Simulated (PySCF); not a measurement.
# EPR calculation, with input and output: ZnHSO

- system: ZnHSO, multiplicity 2
- method: UKS BHandHLYP, IGLO-III on O S, def2-TZVP-core on Zn, pcH-1 on H, non-relativistic, mean-field spin-orbit, GIAO (PySCF 2.14.0)

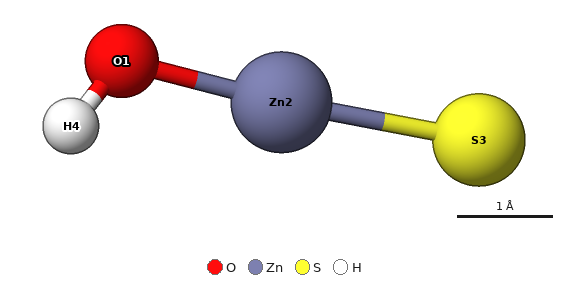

Fig. 1: The structure (ball-and-stick view, seen at a tilt; atoms are numbered from 1 in the order of the input). Sticks mark near contacts. Bond lengths as drawn: H–O 0.96 Å, O–Zn 1.77 Å and S–Zn 2.17 Å.

Results in brief:

| quantity | value |
| --- | --- |
| outcome | converged |
| total energy | −2253.396426 hartree |
| ⟨S²⟩ | 0.755 |
| isotropic g | 2.4873 |
| hardware | 1 CPU thread, shared host |
| wall time | 23 s |
| peak memory | 0.72 GiB |

Remarks:

Checks after the run noted: orbitally degenerate or nearly so: second-order g, spin-orbit hyperfine and D do not apply.

The input:
```
{"job": {"kind": "epr", "xc": "BHandHLYP"}, "charge": 0, "multiplicity": 2}
O     -1.288421    -0.248842     0.201794
Zn     0.361244     0.216637    -0.244867
S      2.324178     0.872471    -0.898565
H     -1.369235    -0.870408     0.931486
```

The first line tells a small driver script what to run in PySCF; the rest is the geometry in Å.

Command:
```bash
OMP_NUM_THREADS=1 python <driver script> task.json out
```

The program's output:
```
UKS, coarse grid
  cycle   1  E = -2253.22679595  |g| = 1.12e+00
  cycle   2  E = -2252.92973172  |g| = 1.43e+00
  cycle   3  E = -2253.38127981  |g| = 2.41e-01
  cycle   4  E = -2253.39588047  |g| = 4.44e-02
  cycle   5  E = -2253.39631458  |g| = 2.30e-02
  cycle   6  E = -2253.39645228  |g| = 4.63e-03
  cycle   7  E = -2253.39646322  |g| = 1.17e-03
  cycle   8  E = -2253.39646598  |g| = 3.22e-04
UKS, final grid
  cycle   1  E = -2253.39642629  |g| = 2.42e-04
  cycle   2  E = -2253.39642632  |g| = 2.74e-04
  cycle   3  E = -2253.39642635  |g| = 7.41e-05
  cycle   4  E = -2253.39642636  |g| = 4.32e-05
  cycle   5  E = -2253.39642636  |g| = 2.59e-05
E = -2253.39642636 Eh   <S^2> = 0.7548 (exact 0.7500)
g shifts (ppm)      1          2          3
  rmc          -227       -227       -227
  gc            -14         55         48
  oz_so         467      31942    1423058
  total         227      31770    1422879
hyperfine (MHz)  atom isotope    a_iso     a_fc   dipolar eigenvalues
    0   17O      -0.17      -0.17     -3.15      1.05      2.10
    1  67Zn     -33.14     -33.14     -3.79     -0.03      3.81
    2   33S      18.17      18.17    -83.59    -83.21    166.80
    3    1H      -0.80      -0.80     -0.86     -0.85      1.71
```

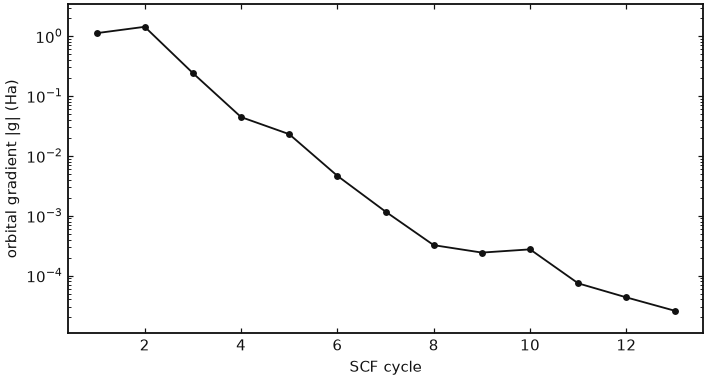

Fig. 2: Convergence of the self-consistent field: orbital gradient |g| against the SCF cycle. All cycles printed in the log are drawn one after another.

Hardware: one thread of Arm Neoverse V2. The machine was shared with other jobs.
